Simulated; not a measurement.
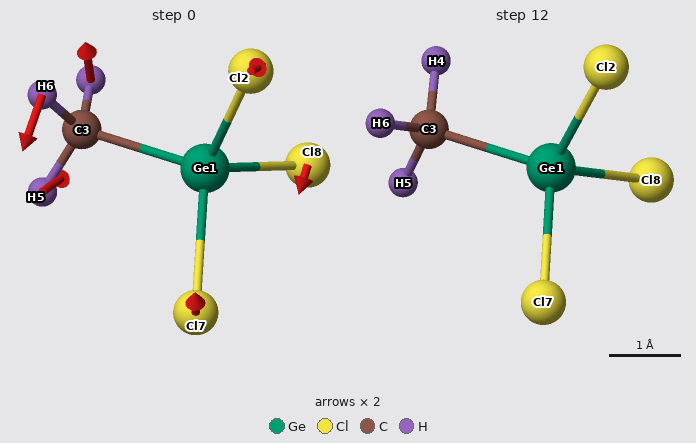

The structure of CH3Cl3Ge before (left) and after (right) a relaxation, at one scale. The red arrows give the displacements, 2 times their true length.

Style: ball-and-stick. Shown from a free direction.

The run prepares the start of a later molecular dynamics calculation, from a guessed geometry.

These are results of RKS PBE/def2-SVP, not measurements. Settings: no spin polarisation; force threshold 0.02 eV/Å; at most 40 steps.

Question: Summarise the run.

Answer: The largest moves after the best rigid fit, 0.43 Å, are those of H4, H5 and H6. By element the largest moves are H 0.43 Å, Cl 0.23 Å, Ge 0.03 Å, C 0.01 Å. Near-neighbour distances that change, for instance: Ge1–Cl2 2.220 → 2.168 Å, Ge1–C3 1.960 → 1.944 Å. Among other motions, groups turn about Ge1–C3 by about 30°. After 11 accepted moves (12 points after the start) the energy has fallen by 0.088 eV. Largest force component: 0.77 eV/Å at the start, 0.015 eV/Å at the end. The line search rejected the trial step at point 5 of the run, counted from 0. The forces were under the threshold at step 9 (counted from 0), but the run went on from there. The run took 16 s on 4 threads of Arm Neoverse V2, with other jobs on the host, peak memory 0.18 GiB.
